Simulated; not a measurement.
**Kohn anomalies in TaRu (P4/mmm)**

Does TaRu (P4/mmm) have a Kohn anomaly or a soft branch that a wide smearing hides? The first relaxation steps of the session are not shown, so no cell shown is the starting entry, unless a step says so.

Method: DFT PBEsol, scalar-relativistic, plane waves, PAW; PAW set soft_1.

## 1. The cell after earlier relaxation steps

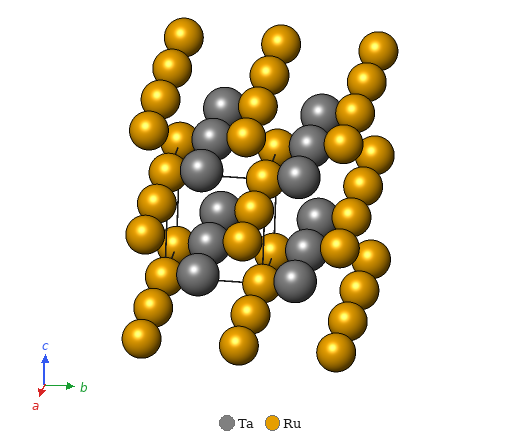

The cell as given, slightly off an axis (tantalum grey, ruthenium orange). 3×2×2 cells are drawn. Some periodic images of atoms are drawn too.

## 2. Relaxing tightly for phonons

Residual forces and stress shift phonon frequencies, so the cell is relaxed again, with tight thresholds and the mesh and smearing of this input. Earlier relaxation steps are not shown.

The input, input.yaml:

```yaml
crystal:
  lattice:
    - [3.0214223658, 0.0, 0.0]
    - [0.0, 3.0214223658, 0.0]
    - [0.0, 0.0, 3.3914264386]
  atoms:
    - { symbol: Ta, position: [0.5, 0.5, 0.5] }
    - { symbol: Ru, position: [0.0, 0.0, 0.0] }
kpoints:
  mp_grid: { grid: [10, 10, 8] }
hamiltonian:
  xc: pbesol
  pseudopotentials: { kind: paw, paw: { folder: soft_1 }, xc_functional: pbe }
scf:
  occupations: { method: methfessel_paxton, width: 0.2 }
output:
  forces: true
  stress: true
  eigenvalues: true
relax:
  adjacent_minimum: "off"
  f_tol: 0.001
  max_steps: 60
  cell: { stress_tol: 0.01 }
```

Started as:

```console
dft run input.yaml --threads 4 --pin off --max-ram 12288MiB --backend cpu --events-out ev --progress --plain --runs-dir out
```

Numbers of over 12 decimals in the logs are rounded to 6 here.

Log:

```text
[the first part of the log is left out]
  E_xc         = -488.336429
  E_vxc        = -448.540718  (∫ρ·V_xc dr)
  E_paw        = -11621.975518  (= ΣΔE_a)
  E_vpaw       = -392.667203  (= ΣTr[D̂ρ^β])
  E_aug_tail   = 0.000738  (compensation charges beyond the density's cutoff)
  E_ewald      = -3529.120114
  E_core_change = 0.467009  (= ΣΔE_core)
  E_smearing   = -0.006529  (= −TS)
  E_closure    = -0.000000  (closes the sum)
  Σ components = -15624.536749   (vs F -15624.536749, Δ=0.00e0)
--- Forces (eV/Å), atoms counted from 1 ---
  atom   1  Ta     0.00000000    -0.00000000     0.00000000
  atom   2  Ru     0.00000000    -0.00000000     0.00000000
  max |Σ_I F_I| component: 3.55e-30 eV/Å
--- Stress (GPa, compression-positive) ---
       -0.000629       0.000000       0.000000
        0.000000      -0.000629       0.000000
        0.000000       0.000000      -0.001067
  P = ⅓ Tr σ = -0.0008 GPa (-0.008 kbar)
--- Band table (eV; the first three rows and the last of 105) ---
  k-point 0: bands = ["-51.2755", "-46.6733", "-21.3059", "-21.2451", "-21.2451", "-13.0991", "-12.9312", "-12.9312", "12.8190", "15.5764", "15.8340", "19.1868", "19.1868", "20.1494", "21.9809", "23.4820", "26.0921", "26.2117", "26.2117"]
  k-point 1: bands = ["-51.2747", "-46.6733", "-21.3105", "-21.2433", "-21.2433", "-13.1298", "-12.9333", "-12.9333", "13.1227", "15.7835", "15.9838", "19.2404", "19.2404", "20.2303", "21.6204", "23.4122", "25.4201", "25.4201", "25.9162"]
  k-point 2: bands = ["-51.2727", "-46.6733", "-21.3214", "-21.2391", "-21.2391", "-13.2033", "-12.9383", "-12.9383", "13.9711", "16.2968", "16.4200", "19.4046", "19.4046", "20.4436", "20.7197", "23.0266", "24.0576", "24.0576", "25.4817"]
  k-point 104: bands = ["-51.2426", "-46.6216", "-21.3957", "-21.3957", "-21.3061", "-13.3883", "-13.3883", "-13.2022", "17.6563", "18.1552", "18.1552", "18.2727", "19.0122", "19.0122", "21.2259", "21.9778", "25.3747", "27.0143", "29.3616"]
--- Relaxed structure (3 steps of the walk, 2 accepted, 1 SCFs on fresh bases) ---
  F+E_penalty+E_count = -15624.53674923 eV   max|allowed force component| = 1.381e-30 eV/Å   (the final SCF, on the basis selected at the relaxed cell)
  cell:  # Å, volume = 30.9614 Å³
    - [3.021528, 0, 0.0]
    - [0, 3.021528, 0.0]
    - [0.0, 0.0, 3.391310]
  atoms:
    - { symbol: Ta, position: [0.5, 0.5, 0.5] }
    - { symbol: Ru, position: [0.0, 0.0, 0.0] }
```

Run time: 4.2 s. Hardware: 4 threads of Arm Neoverse V1, shared host; peak memory 0.38 GiB.

Little changed from the start: no atom moved by 0.005 Å and no cell edge by 0.1 %.

Numbers from this step:

- pressure: -7.75e-4 GPa
- volume per atom: 15.48 Å³/atom
- metallic on mesh: yes
- gap on the k-mesh: 0 eV

The largest force is now zero by symmetry and the largest stress component 0.0011 GPa, small enough for phonons.

## 3. Wavevectors along a line: Fermi–Dirac smearing of 0.1 eV

Each wavevector is solved by itself, so no interpolation smooths a dip of the branch.

The input, input.yaml:

```yaml
crystal:
  lattice:
    - [3.0215277711, 0.0, 0.0]
    - [0.0, 3.0215277711, 0.0]
    - [0.0, 0.0, 3.3913102327]
  atoms:
    - { symbol: Ta, position: [0.5, 0.5, 0.5] }
    - { symbol: Ru, position: [0.0, 0.0, 0.0] }
kpoints:
  mp_grid: { grid: [16, 16, 16] }
hamiltonian:
  xc: pbesol
  pseudopotentials: { kind: paw, paw: { folder: soft_1 }, xc_functional: pbe }
scf:
  occupations: { method: fermi_dirac, width: 0.1 }
output:
  eigenvalues: true
phonons:
  method: dfpt
  qpoints:
    - [0, 0, 0]
    - [0.0, 0.0625, 0.0]
    - [0.0, 0.1875, 0.0]
    - [0.0, 0.3125, 0.0]
    - [0.0, 0.4375, 0.0]
```

Log:

```text
[...]
Crystal: 2 atoms, lattice volume = 30.961 Å³
Basis set: ecut = 420 eV, 595 PW (Γ), exchange–correlation on 48×48×48 points (8 copies of the dense FFT grid, shifted against one another)
Bands: 19, of which v1, the nominal top of the filled ones, is band 15 counted from 1 (14 counted from 0)
Symmetry: 16 space group operations
k-points: 405 of 4096
[...]
SCF iter   1: F=—  HF=-15628.691940 eV  |F-HF|=—  |Δ(HF+E_count)|=         —  Δρ=2.47e-1  dr2=3.16e1  ethr=3.10e-3  ⟨swp⟩=4.9  Hψ=30534  notcnv=0
[...]
SCF iter  10: F=-15624.574531 eV  HF=-15624.574531 eV  |F-HF|=1.46e-11  |Δ(HF+E_count)|=  2.36e-11  Δρ=1.70e-7  dr2=8.10e-12  ethr=1.00e-12  ⟨swp⟩=5.4  Hψ=33319  notcnv=0
the search or the solves at the SCF's close seem to have found levels that the self-consistency loop had missed (the run counts 1). By its estimate they hold under 1e-12 electrons; where the run keeps them, the occupations were computed again with them
SCF 1 converged in 10 iterations: F = -15624.574531 eV  dr2 = 8.10e-12
[...]
NSCF: frozen V_eff on 405 k-points
[...]
DFPT response loops at q = (0, 0, 0) (fractional): preconditioner auto → Kerker (q_TF=auto, 2.699 Å⁻¹) (partly filled bands, converged f_vac=0.000); β = 1.00, the filter's whole step (`scf.mixing.beta` (0.50) is not read by the response loops under this deck's `scf.mixing.preconditioner`; to damp them name `kerker` or `kerker_dos`, under which they read `scf.mixing.beta`, and type it under 1.00, their step now; both keys bind the ground state too); Broyden in place of MSR1
[...]
SCF converged after 10 iterations
Free energy (F): -15624.574531 eV
[...]
Internal energy: -15624.511663 eV  (E = F + TS)
E sigma→0 (E₀):  -15624.543097 eV
Entropy (-TS):   -0.062868 eV (-31.434 meV/atom)
Fermi energy:    21.576605 eV
[...]
--- Band table (eV; the first three rows and the last of 405) ---
  k-point 0: bands = [... 11 lower, 19.1871, 19.1871, 20.1551, 21.9789, 23.4817, 26.0867, 26.2104, 26.2104]
  k-point 1: bands = [... 11 lower, 19.2004, 19.2004, 20.1758, 21.8853, 23.4668, 25.9790, 25.9790, 26.0411]
  k-point 2: bands = [... 11 lower, 19.2407, 19.2407, 20.2362, 21.6182, 23.4117, 25.4193, 25.4193, 25.9106]
  k-point 404: bands = [... 11 lower, 18.2654, 19.0131, 19.0131, 21.2257, 21.9860, 25.3757, 27.0053, 29.3636]
--- Phonons (Γ-DFPT): 4 representative perturbations + reference (Σ response iterations 12) ---
  ASR residual: 1.498e-3 → 0.000e0 eV/Å²; symmetrization residual: 4.539e-6 eV/Å²
  ASR residual per site (eV/Å²): 7.35e-4 1.50e-3
  Γ frequencies (cm⁻¹): 0.00 0.00 0.00 147.57 154.95 154.95
  non-analytic LO–TO correction: not included (Born effective charges unavailable; polar crystals: no LO–TO splitting at Γ)
--- Phonons (arbitrary-q DFPT): 5 explicit q-points ---
  q = [0, 0, 0] (of the zone-centre solve; hermiticity 1.58e-6, symmetrization 6.40e-13): -0.00 0.00 0.00 147.57 154.95 154.95
  q = [0, 0.0625, 0] (6 solved perturbations on 1296 of 4096 k-point pairs; hermiticity 2.46e-6, symmetrization 1.46e-11): 14.78 14.98 35.04 147.55 155.14 156.57
[...]
sum rule: each row above includes the acoustic sum rule's correction from the zone centre's row sums; it moved no ω² by more than (2.01 cm⁻¹)²
```

The job ended after 7.6 min (4 threads; peak memory 2.1 GiB; 29 min of CPU time).

Reading the cycles: dr2 is the Hartree energy of the density residual (eV), the measure of convergence; HF is the Harris–Foulkes estimate of the energy, which meets the free energy F at convergence.

Each wavevector solved by linear response. Frequency against |q| along the line:

```
|q| along the line (Å⁻¹)  mode 1 (cm⁻¹)  mode 2 (cm⁻¹)  mode 3 (cm⁻¹)  mode 4 (cm⁻¹)  mode 5 (cm⁻¹)  mode 6 (cm⁻¹)
                   0.000              0              0              0            148            155            155
                   0.130           14.8           15.0           35.0            148            155            157
                   0.390           43.2           45.9           96.0            152            157            170
                   0.650           68.3           77.2            145            154            161            187
                   0.910           84.1            105            139            160            182            203
```

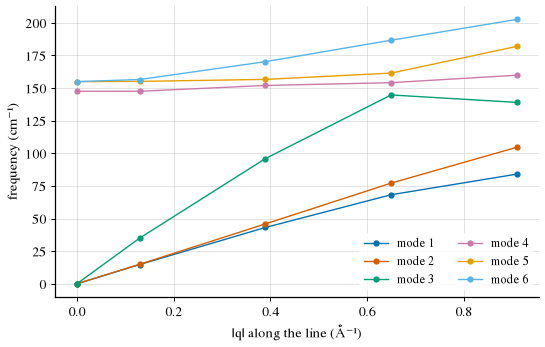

Frequency against |q| along the line.

## 4. Wavevectors along a line: Fermi–Dirac smearing of 0.25 eV

The smearing blurs the Fermi surface that screens the phonons; a Fermi–Dirac width is an electronic temperature.

Edit input.yaml of step 3 so:

```diff
@@ -14,3 +14,3 @@
 scf:
-  occupations: { method: fermi_dirac, width: 0.1 }
+  occupations: { method: fermi_dirac, width: 0.25 }
 output:
```

Wider smearing eases the sum over k-points of a metal but moves the result away from its zero-temperature value.

Log:

```text
band count auto-derived: 20 (N_el = 29.0; filled up to band 15; 19 by the electrons, moments and atoms)
[...]
Crystal: 2 atoms, lattice volume = 30.961 Å³
Basis set: ecut = 420 eV, 595 PW (Γ), exchange–correlation on 48×48×48 points (8 copies of the dense FFT grid, shifted against one another)
Bands: 20, of which v1, the nominal top of the filled ones, is band 15 counted from 1 (14 counted from 0)
Symmetry: 16 space group operations
k-points: 405 of 4096
[...]
SCF iter   1: F=—  HF=-15628.860395 eV  |F-HF|=—  |Δ(HF+E_count)|=         —  Δρ=2.46e-1  dr2=3.15e1  ethr=3.10e-3  ⟨swp⟩=5.0  Hψ=73153  notcnv=0  defer=68
automatic band count: the SCF goes on with 25 bands, as 20 were too few: the levels above may hold too much charge
[...]
SCF iter   2: F=—  HF=-15626.850617 eV  |F-HF|=—  |Δ(HF+E_count)|=    2.01e0  Δρ=1.79e-1  dr2=1.77e1  ethr=3.10e-3  ⟨swp⟩=2.7  Hψ=20557  notcnv=0  defer=489
[...]
SCF iter  10: F=-15624.730177 eV  HF=-15624.730177 eV  |F-HF|=7.28e-12  |Δ(HF+E_count)|=  1.82e-11  Δρ=1.11e-7  dr2=2.54e-12  ethr=1.00e-12  ⟨swp⟩=10.6  Hψ=43736  notcnv=0
SCF 1 converged in 10 iterations: F = -15624.730177 eV  dr2 = 2.54e-12
[...]
SCF converged after 10 iterations
Free energy (F): -15624.730177 eV
[...]
Internal energy: -15624.373002 eV  (E = F + TS)
E sigma→0 (E₀):  -15624.551590 eV
Entropy (-TS):   -0.357176 eV (-178.588 meV/atom)
Fermi energy:    21.525457 eV
[...]
--- Band table (eV; the first three rows and the last of 405) ---
  k-point 0: bands = [... 11 lower, 19.1851, 19.1851, 20.1594, 21.9942, 23.4835, 26.1085, 26.2237, 26.2237, ... 6 higher]
  k-point 1: bands = [... 11 lower, 19.1983, 19.1983, 20.1801, 21.9004, 23.4685, 25.9918, 25.9918, 26.0629, ... 6 higher]
  k-point 2: bands = [... 11 lower, 19.2385, 19.2385, 20.2403, 21.6331, 23.4128, 25.4311, 25.4311, 25.9324, ... 6 higher]
  k-point 404: bands = [... 11 lower, 18.2723, 19.0214, 19.0214, 21.2115, 21.9909, 25.3912, 27.0328, 29.3593, ... 6 higher]
[...]
ASR residual: 1.348e-3 → 0.000e0 eV/Å²; symmetrization residual: 3.895e-6 eV/Å²
  ASR residual per site (eV/Å²): 1.35e-3 7.52e-4
  Γ frequencies (cm⁻¹): 0.00 0.00 0.00 153.60 153.60 156.32
[...]
--- Phonons (arbitrary-q DFPT): 5 explicit q-points ---
[...]
```

The job ended after 8.2 min (4 threads; peak memory 2.4 GiB; 32 min of CPU time).

Each wavevector solved by linear response. Frequency against |q| along the line:

```
|q| along the line (Å⁻¹)  mode 1 (cm⁻¹)  mode 2 (cm⁻¹)  mode 3 (cm⁻¹)  mode 4 (cm⁻¹)  mode 5 (cm⁻¹)  mode 6 (cm⁻¹)
                   0.000              0              0              0            154            154            156
                   0.130           15.1           16.1           34.6            154            156            157
                   0.390           44.1           48.6           96.0            154            158            170
                   0.650           69.8           79.8            146            154            157            187
                   0.910           85.7            105            144            152            180            201
```

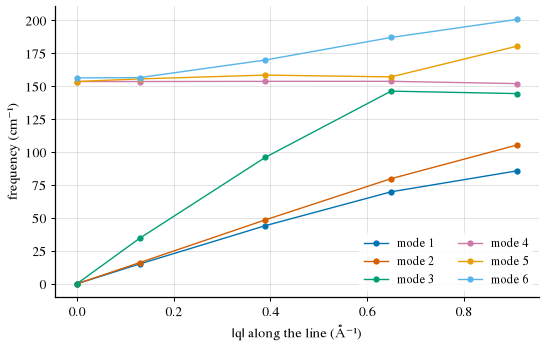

Frequency against |q| along the line.

Against step 3 (now smearing width 0.25 eV), the free energy moves by -77.8 meV an atom.

## 5. Phonons along a line: Fermi–Dirac smearing of 0.04 eV

The smearing blurs the Fermi surface that screens the phonons; a Fermi–Dirac width is an electronic temperature.

Edit input.yaml of step 4 so:

```diff
@@ -14,3 +14,3 @@
 scf:
-  occupations: { method: fermi_dirac, width: 0.25 }
+  occupations: { method: fermi_dirac, width: 0.04 }
 output:
```

Narrower smearing comes nearer the zero-temperature value but asks more of the mesh.

Log:

```text
[...]
Crystal: 2 atoms, lattice volume = 30.961 Å³
Basis set: ecut = 420 eV, 595 PW (Γ), exchange–correlation on 48×48×48 points (8 copies of the dense FFT grid, shifted against one another)
Bands: 19, of which v1, the nominal top of the filled ones, is band 15 counted from 1 (14 counted from 0)
Symmetry: 16 space group operations
k-points: 405 of 4096
[...]
SCF iter   1: F=—  HF=-15628.663478 eV  |F-HF|=—  |Δ(HF+E_count)|=         —  Δρ=2.48e-1  dr2=3.16e1  ethr=3.10e-3  ⟨swp⟩=5.3  Hψ=31030  notcnv=0
[...]
SCF iter  10: F=-15624.547347 eV  HF=-15624.547347 eV  |F-HF|=1.82e-12  |Δ(HF+E_count)|=  2.55e-11  Δρ=1.38e-7  dr2=4.88e-12  ethr=1.00e-12  ⟨swp⟩=5.3  Hψ=32422  notcnv=0
[...]
SCF 1 converged in 10 iterations: F = -15624.547347 eV  dr2 = 4.88e-12
[...]
SCF converged after 10 iterations
Free energy (F): -15624.547347 eV
[...]
Internal energy: -15624.536329 eV  (E = F + TS)
E sigma→0 (E₀):  -15624.541838 eV
Entropy (-TS):   -0.011018 eV (-5.509 meV/atom)
Fermi energy:    21.589832 eV
[...]
--- Band table (eV; the first three rows and the last of 405) ---
  k-point 0: bands = [... 11 lower, 19.1863, 19.1863, 20.1529, 21.9758, 23.4799, 26.0825, 26.2080, 26.2080]
  k-point 1: bands = [... 11 lower, 19.1996, 19.1996, 20.1736, 21.8822, 23.4651, 25.9767, 25.9767, 26.0368]
  k-point 2: bands = [... 11 lower, 19.2399, 19.2399, 20.2340, 21.6152, 23.4100, 25.4172, 25.4172, 25.9064]
  k-point 404: bands = [... 11 lower, 18.2636, 19.0122, 19.0122, 21.2250, 21.9837, 25.3734, 27.0007, 29.3638]
[...]
ASR residual: 6.686e-4 → 0.000e0 eV/Å²; symmetrization residual: 4.493e-6 eV/Å²
  ASR residual per site (eV/Å²): 3.69e-4 6.69e-4
  Γ frequencies (cm⁻¹): 0.00 0.00 0.00 142.95 155.14 155.14
[...]
--- Phonons (arbitrary-q DFPT): 5 explicit q-points ---
[...]
```

The job ended after 7.2 min (4 threads; peak memory 2.1 GiB; 28 min of CPU time).

(Part 1 of 2 ends here.)

[Logs are printed without paths, hosts, clocks, repeated set-up lines and the standing remarks that a program may print on its own settings, such as how far it seeks lower states.]

[Hosts, paths, dates, database ids (printed as entryN), source tags and the programs' standing remarks are cut or masked in the printed files.]
